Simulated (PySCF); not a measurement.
# C₃H₅GeNSe: core binding energies at several levels of theory, part 3 of 3

PySCF 2.14.0. Atoms count from 0.

## (9) X-ray photoelectron lines: SCAN, X2C

Job settings and geometry (Å):

```
{"job": {"kind": "xps", "basis": "def2-TZVP"}, "charge": 0, "multiplicity": 1}
Ge    -1.959612    -0.261164     0.195157
C     -0.043267    -0.276989    -0.212032
C      0.916761     0.638873     0.339976
C      2.184643     0.414429    -0.116883
Se     2.170952    -1.007280    -1.291293
N      0.380199    -1.185735    -1.055730
H     -2.154305    -0.280457     1.723543
H     -2.613950    -1.489063    -0.445749
H     -2.588775     1.031961    -0.357185
H      0.661741     1.427647     1.050422
H      3.087291     0.966564     0.146950
```

With the program's defaults for keys left out, this is: delta-SCF UKS SCAN, def2-TZVP on the ionised atom, pcseg-1 elsewhere, spin-free X2C.

Standard output:

```text
ground state, core basis on atom 1 (C), 152 functions
  cycle   1  E = -4689.37467326  |g| = 3.88e-01
  cycle   2  E = -4689.26675060  |g| = 7.15e-01
  cycle   3  E = -4689.40177619  |g| = 2.11e-01
  cycle   4  E = -4689.41340057  |g| = 7.13e-02
  cycle   5  E = -4689.41452334  |g| = 3.51e-02
  cycle   6  E = -4689.41488038  |g| = 1.33e-02
  cycle   7  E = -4689.41491909  |g| = 4.55e-03
  cycle   8  E = -4689.41492594  |g| = 8.65e-04
  cycle   9  E = -4689.41492336  |g| = 4.86e-04
  E(ground) = -4689.56539739 Eh
hole in C 1s of atom 1
  cycle   1  E = -4678.12359295  |g| = 1.49e+00
  cycle   2  E = -4676.18020410  |g| = 2.29e+00
  cycle   3  E = -4678.19555230  |g| = 9.07e-01
  cycle   4  E = -4678.45427933  |g| = 6.83e-01
  cycle   5  E = -4678.66274416  |g| = 2.83e-01
  cycle   6  E = -4678.69462933  |g| = 1.31e-01
  cycle   7  E = -4678.70476706  |g| = 2.42e-02
  cycle   8  E = -4678.70505427  |g| = 9.54e-03
  cycle   9  E = -4678.70511046  |g| = 5.20e-03
  cycle  10  E = -4678.70514006  |g| = 3.16e-03
  cycle  11  E = -4678.70516286  |g| = 1.60e-03
  cycle  12  E = -4678.70517464  |g| = 8.75e-04
  cycle  13  E = -4678.70517994  |g| = 4.10e-04
  E(ion) = -4678.85446065 Eh   <S^2> = 0.7889   hole on atom = 1.000   binding energy = 291.459 eV
ground state, core basis on atom 2 (C), 152 functions
  cycle   1  E = -4689.41117494  |g| = 2.23e-02
  cycle   2  E = -4689.41092194  |g| = 3.93e-02
  cycle   3  E = -4689.41127408  |g| = 1.03e-02
  cycle   4  E = -4689.41129714  |g| = 5.54e-03
  cycle   5  E = -4689.41130338  |g| = 7.68e-04
  cycle   6  E = -4689.41130607  |g| = 5.32e-04
  cycle   7  E = -4689.41130431  |g| = 1.45e-04
  E(ground) = -4689.56195368 Eh
hole in C 1s of atom 2
  cycle   1  E = -4678.14512342  |g| = 1.48e+00
  cycle   2  E = -4676.58242790  |g| = 2.14e+00
  cycle   3  E = -4678.27508971  |g| = 8.53e-01
  cycle   4  E = -4678.52618612  |g| = 5.90e-01
  cycle   5  E = -4678.69526183  |g| = 2.02e-01
  cycle   6  E = -4678.71234519  |g| = 1.04e-01
  cycle   7  E = -4678.71857799  |g| = 1.79e-02
  cycle   8  E = -4678.71876719  |g| = 8.38e-03
  cycle   9  E = -4678.71882441  |g| = 5.62e-03
  cycle  10  E = -4678.71885702  |g| = 3.57e-03
  cycle  11  E = -4678.71889327  |g| = 1.99e-03
  cycle  12  E = -4678.71890896  |g| = 9.36e-04
  cycle  13  E = -4678.71891330  |g| = 4.21e-04
  E(ion) = -4678.86862962 Eh   <S^2> = 0.7838   hole on atom = 1.000   binding energy = 290.980 eV
ground state, core basis on atom 3 (C), 152 functions
  cycle   1  E = -4689.41298325  |g| = 2.67e-02
  cycle   2  E = -4689.41253000  |g| = 4.92e-02
  cycle   3  E = -4689.41314605  |g| = 1.03e-02
  cycle   4  E = -4689.41316758  |g| = 5.48e-03
  cycle   5  E = -4689.41317668  |g| = 2.07e-03
  cycle   6  E = -4689.41317625  |g| = 7.87e-04
  cycle   7  E = -4689.41317913  |g| = 2.49e-04
  E(ground) = -4689.56397449 Eh
hole in C 1s of atom 3
  cycle   1  E = -4678.11980290  |g| = 1.48e+00
  cycle   2  E = -4676.23249424  |g| = 2.25e+00
  cycle   3  E = -4678.22749258  |g| = 9.43e-01
  cycle   4  E = -4678.51078108  |g| = 5.95e-01
  cycle   5  E = -4678.67169437  |g| = 2.41e-01
  cycle   6  E = -4678.68936371  |g| = 1.45e-01
  cycle   7  E = -4678.70251464  |g| = 5.01e-02
  cycle   8  E = -4678.70396930  |g| = 1.78e-02
  cycle   9  E = -4678.70419827  |g| = 5.73e-03
  cycle  10  E = -4678.70427944  |g| = 4.48e-03
  cycle  11  E = -4678.70434919  |g| = 2.77e-03
  cycle  12  E = -4678.70437839  |g| = 1.80e-03
  cycle  13  E = -4678.70438276  |g| = 7.88e-04
  cycle  14  E = -4678.70438759  |g| = 4.11e-04
  E(ion) = -4678.85372989 Eh   <S^2> = 0.8052   hole on atom = 1.000   binding energy = 291.441 eV
ground state, core basis on atom 5 (N), 152 functions
  cycle   1  E = -4689.42474071  |g| = 2.88e-02
  cycle   2  E = -4689.42467472  |g| = 3.15e-02
  cycle   3  E = -4689.42487727  |g| = 1.44e-02
  cycle   4  E = -4689.42492526  |g| = 6.75e-03
  cycle   5  E = -4689.42493830  |g| = 1.69e-03
  cycle   6  E = -4689.42493523  |g| = 6.36e-04
  cycle   7  E = -4689.42493827  |g| = 2.30e-04
  E(ground) = -4689.57395413 Eh
hole in N 1s of atom 5
  cycle   1  E = -4673.81361510  |g| = 1.81e+00
  cycle   2  E = -4672.16652495  |g| = 2.34e+00
  cycle   3  E = -4674.02677263  |g| = 9.83e-01
  cycle   4  E = -4674.37337747  |g| = 5.09e-01
  cycle   5  E = -4674.50351628  |g| = 2.49e-01
  cycle   6  E = -4674.53354859  |g| = 5.71e-02
  cycle   7  E = -4674.53430964  |g| = 4.20e-02
  cycle   8  E = -4674.53540217  |g| = 1.31e-02
  cycle   9  E = -4674.53552475  |g| = 4.62e-03
  cycle  10  E = -4674.53555192  |g| = 3.06e-03
  cycle  11  E = -4674.53557082  |g| = 2.00e-03
  cycle  12  E = -4674.53559007  |g| = 1.32e-03
  cycle  13  E = -4674.53559700  |g| = 5.30e-04
  cycle  14  E = -4674.53559905  |g| = 2.39e-04
  E(ion) = -4674.68416390 Eh   <S^2> = 0.7859   hole on atom = 1.000   binding energy = 405.172 eV
```

Run time: 27 s. Hardware: 1 thread of Intel Xeon Platinum 8488C, shared host; peak memory 0.58 GiB.

Binding energies by hole, beside the orbital energy of the ground state; the difference holds orbital relaxation and, for a density functional, its self-interaction error:

| hole | stands for | environment | ΔSCF (eV) | −ε (eV) | ⟨S²⟩ |
| --- | --- | --- | --- | --- | --- |
| C1s on C1 | C1 | substituted aromatic carbon next to a ring nitrogen | 291.46 | 274.9 | 0.789 |
| C1s on C2 | C2 | aromatic CH | 290.98 | 274.2 | 0.784 |
| C1s on C3 | C3 | aromatic CH next to the ring selenium | 291.44 | 274.9 | 0.805 |
| N1s on N5 | N5 | pyridine-type nitrogen of an azole | 405.17 | 386.6 | 0.786 |

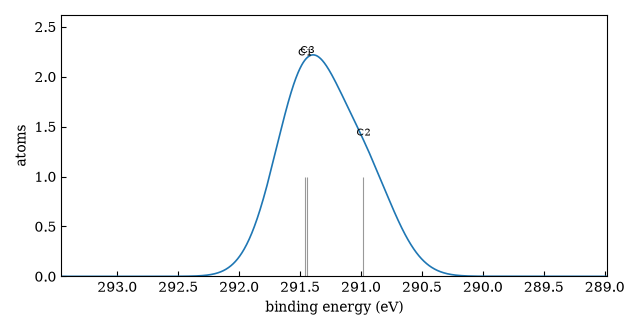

The C1s photoelectron lines, weighted by the number of atoms. Lines are broadened to a width of 0.60 eV (Gaussian).

## (10) Core holes by ΔSCF: SCAN, non-relativistic

Same as in step 9 but for these lines:

```diff
@@ -1,2 +1,2 @@
-{"job": {"kind": "xps", "basis": "def2-TZVP"}, "charge": 0, "multiplicity": 1}
+{"job": {"kind": "xps", "x2c": false}, "charge": 0, "multiplicity": 1}
 Ge    -1.959612    -0.261164     0.195157
```

Method: delta-SCF UKS SCAN, pcX-2 on the ionised atom, pcseg-1 elsewhere, non-relativistic.

Standard output:

```text
ground state, core basis on atom 1 (C), 166 functions
  cycle   1  E = -4650.01925405  |g| = 4.58e-01
  cycle   2  E = -4649.86414996  |g| = 8.42e-01
  cycle   3  E = -4650.05634221  |g| = 2.30e-01
  cycle   4  E = -4650.06973297  |g| = 9.04e-02
  cycle   5  E = -4650.07158796  |g| = 4.29e-02
  cycle   6  E = -4650.07209802  |g| = 1.68e-02
  cycle   7  E = -4650.07216530  |g| = 4.49e-03
  cycle   8  E = -4650.07216585  |g| = 1.11e-03
  cycle   9  E = -4650.07216799  |g| = 5.21e-04
  cycle  10  E = -4650.07216845  |g| = 1.39e-04
  E(ground) = -4650.21781412 Eh
hole in C 1s of atom 1
  cycle   1  E = -4638.78329075  |g| = 1.53e+00
  cycle   2  E = -4636.80531946  |g| = 2.44e+00
  cycle   3  E = -4638.95424636  |g| = 8.36e-01
  cycle   4  E = -4639.06518453  |g| = 7.60e-01
  cycle   5  E = -4639.34619419  |g| = 2.60e-01
  cycle   6  E = -4639.37166561  |g| = 1.32e-01
  cycle   7  E = -4639.38164880  |g| = 2.66e-02
  cycle   8  E = -4639.38198603  |g| = 1.08e-02
  cycle   9  E = -4639.38205784  |g| = 5.72e-03
  cycle  10  E = -4639.38209257  |g| = 3.29e-03
  cycle  11  E = -4639.38212017  |g| = 1.78e-03
  cycle  12  E = -4639.38213664  |g| = 9.40e-04
  cycle  13  E = -4639.38214252  |g| = 4.69e-04
  E(ion) = -4639.52687295 Eh   <S^2> = 0.7940   hole on atom = 1.000   binding energy = 290.915 eV
ground state, core basis on atom 2 (C), 166 functions
  cycle   1  E = -4650.06883363  |g| = 4.22e-02
  cycle   2  E = -4650.06863883  |g| = 3.46e-02
  cycle   3  E = -4650.06871380  |g| = 2.89e-02
  cycle   4  E = -4650.06887272  |g| = 1.48e-02
  cycle   5  E = -4650.06893600  |g| = 1.07e-03
  cycle   6  E = -4650.06893604  |g| = 5.60e-04
  cycle   7  E = -4650.06893764  |g| = 1.12e-04
  E(ground) = -4650.21474538 Eh
hole in C 1s of atom 2
  cycle   1  E = -4638.80445164  |g| = 1.52e+00
  cycle   2  E = -4637.20523142  |g| = 2.28e+00
  cycle   3  E = -4639.01163604  |g| = 7.97e-01
  cycle   4  E = -4639.15528830  |g| = 6.52e-01
  cycle   5  E = -4639.37564578  |g| = 1.84e-01
  cycle   6  E = -4639.38820214  |g| = 1.05e-01
  cycle   7  E = -4639.39455978  |g| = 1.90e-02
  cycle   8  E = -4639.39475026  |g| = 9.34e-03
  cycle   9  E = -4639.39481101  |g| = 5.64e-03
  cycle  10  E = -4639.39484414  |g| = 3.50e-03
  cycle  11  E = -4639.39487742  |g| = 1.91e-03
  cycle  12  E = -4639.39489294  |g| = 9.32e-04
  cycle  13  E = -4639.39489594  |g| = 3.51e-04
  E(ion) = -4639.54008444 Eh   <S^2> = 0.7855   hole on atom = 1.000   binding energy = 290.472 eV
ground state, core basis on atom 3 (C), 166 functions
  cycle   1  E = -4650.07044382  |g| = 4.48e-02
  cycle   2  E = -4650.07006922  |g| = 4.48e-02
  cycle   3  E = -4650.07034922  |g| = 2.94e-02
  cycle   4  E = -4650.07052946  |g| = 1.51e-02
  cycle   5  E = -4650.07059309  |g| = 2.63e-03
  cycle   6  E = -4650.07059655  |g| = 9.59e-04
  cycle   7  E = -4650.07059435  |g| = 2.72e-04
  E(ground) = -4650.21650620 Eh
hole in C 1s of atom 3
  cycle   1  E = -4638.77970027  |g| = 1.52e+00
  cycle   2  E = -4636.84846999  |g| = 2.41e+00
  cycle   3  E = -4638.99722659  |g| = 8.50e-01
  cycle   4  E = -4639.11873945  |g| = 6.90e-01
  cycle   5  E = -4639.36062772  |g| = 1.95e-01
  cycle   6  E = -4639.36902542  |g| = 1.33e-01
  cycle   7  E = -4639.37922410  |g| = 5.67e-02
  cycle   8  E = -4639.38116762  |g| = 1.82e-02
  cycle   9  E = -4639.38138562  |g| = 5.62e-03
  cycle  10  E = -4639.38146787  |g| = 4.19e-03
  cycle  11  E = -4639.38153316  |g| = 2.65e-03
  cycle  12  E = -4639.38155991  |g| = 1.65e-03
  cycle  13  E = -4639.38156273  |g| = 7.76e-04
  cycle  14  E = -4639.38156618  |g| = 4.03e-04
  E(ion) = -4639.52621529 Eh   <S^2> = 0.8076   hole on atom = 1.000   binding energy = 290.898 eV
ground state, core basis on atom 5 (N), 166 functions
  cycle   1  E = -4650.08304361  |g| = 5.08e-02
  cycle   2  E = -4650.08306962  |g| = 2.21e-02
  cycle   3  E = -4650.08308750  |g| = 1.93e-02
  cycle   4  E = -4650.08318214  |g| = 4.43e-03
  cycle   5  E = -4650.08318407  |g| = 2.25e-03
  cycle   6  E = -4650.08318675  |g| = 6.20e-04
  cycle   7  E = -4650.08318157  |g| = 1.92e-04
  E(ground) = -4650.22735118 Eh
hole in N 1s of atom 5
  cycle   1  E = -4634.48019197  |g| = 1.87e+00
  cycle   2  E = -4632.79309984  |g| = 2.55e+00
  cycle   3  E = -4634.85083409  |g| = 8.39e-01
  cycle   4  E = -4634.96540030  |g| = 6.46e-01
  cycle   5  E = -4635.20498670  |g| = 1.95e-01
  cycle   6  E = -4635.22081662  |g| = 7.10e-02
  cycle   7  E = -4635.22218994  |g| = 4.78e-02
  cycle   8  E = -4635.22368866  |g| = 8.88e-03
  cycle   9  E = -4635.22375036  |g| = 4.52e-03
  cycle  10  E = -4635.22378093  |g| = 2.94e-03
  cycle  11  E = -4635.22379638  |g| = 1.98e-03
  cycle  12  E = -4635.22381185  |g| = 1.27e-03
  cycle  13  E = -4635.22381750  |g| = 5.15e-04
  cycle  14  E = -4635.22381951  |g| = 2.22e-04
  E(ion) = -4635.36759826 Eh   <S^2> = 0.7877   hole on atom = 1.000   binding energy = 404.354 eV
```

Wall time 27 s (1 thread of Intel Xeon Platinum 8488C, shared host); peak memory 0.58 GiB.

The holes in one table. −ε is the ground-state orbital energy:

| hole | stands for | environment | ΔSCF (eV) | −ε (eV) | ⟨S²⟩ |
| --- | --- | --- | --- | --- | --- |
| C1s on C1 | C1 | substituted aromatic carbon next to a ring nitrogen | 290.92 | 274.8 | 0.794 |
| C1s on C2 | C2 | aromatic CH | 290.47 | 274.2 | 0.785 |
| C1s on C3 | C3 | aromatic CH next to the ring selenium | 290.90 | 274.9 | 0.808 |
| N1s on N5 | N5 | pyridine-type nitrogen of an azole | 404.35 | 386.4 | 0.788 |

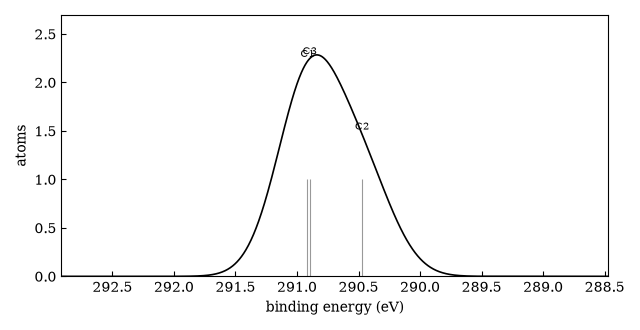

The C1s photoelectron lines, weighted by the number of atoms. Lines are broadened to a width of 0.60 eV (Gaussian).

## (11) Results

The summary covers parts 1 to 3.

```
                                          quantity                               value
                                       point group                                  C1
              rotational constants (main isotopes)                5.65, 0.61, 0.56 GHz
                  C1s binding energies, SCAN/pcX-2  C1 291.02, C3 290.99, C2 290.57 eV
                  N1s binding energies, SCAN/pcX-2                        N5 404.56 eV
                 C1s binding energies, B3LYP/pcX-2  C3 291.07, C1 291.03, C2 290.64 eV
                 N1s binding energies, B3LYP/pcX-2                        N5 404.47 eV
                  C1s binding energies, PBE0/pcX-2  C3 290.64, C1 290.60, C2 290.15 eV
                  N1s binding energies, PBE0/pcX-2                        N5 404.11 eV
                   C1s binding energies, PBE/pcX-2  C3 290.12, C1 290.09, C2 289.70 eV
                   N1s binding energies, PBE/pcX-2                        N5 403.70 eV
                  C1s binding energies, SCAN/pcX-1  C1 291.03, C3 291.02, C2 290.60 eV
                  N1s binding energies, SCAN/pcX-1                        N5 404.59 eV
              C1s binding energies, SCAN/def2-TZVP  C1 291.46, C3 291.44, C2 290.98 eV
              N1s binding energies, SCAN/def2-TZVP                        N5 405.17 eV
C1s binding energies, SCAN/pcX-2, non-relativistic  C1 290.92, C3 290.90, C2 290.47 eV
N1s binding energies, SCAN/pcX-2, non-relativistic                        N5 404.35 eV
```

Single values in the summary come from the first sound run of each kind (SCAN/pcX-2), which need not be the best level. The start of the PBE0/def2-SVP relaxation was shaken at random by about 0.01 Å, so part of the energy gained, and of the first lengths quoted, undoes that. The optimisation took 7 steps and gained 0.221 eV; among the close pairs (by a distance rule), Ge0–H7 changed most, from 1.466 to 1.532 Å. No frequency check was run at this level, so the end point may be a saddle. At SCAN/pcX-2: The C1s levels kept as sound span 0.45 eV, from C2 (aromatic CH) up to C1 (substituted aromatic carbon next to a ring nitrogen). At B3LYP/pcX-2: The C1s levels kept as sound span 0.43 eV, from C2 (aromatic CH) up to C3 (aromatic CH next to the ring selenium). At PBE/pcX-2: C3 (aromatic CH next to the ring selenium) binds its C1s electron 0.42 eV more tightly than C2 (aromatic CH). At SCAN/pcX-1: The C1s levels kept as sound span 0.43 eV, from C2 (aromatic CH) up to C1 (substituted aromatic carbon next to a ring nitrogen). At SCAN/def2-TZVP: The C1s levels kept as sound span 0.48 eV, from C2 (aromatic CH) up to C1 (substituted aromatic carbon next to a ring nitrogen). At SCAN/pcX-2, non-relativistic: C1 (substituted aromatic carbon next to a ring nitrogen) binds its C1s electron 0.44 eV more tightly than C2 (aromatic CH).
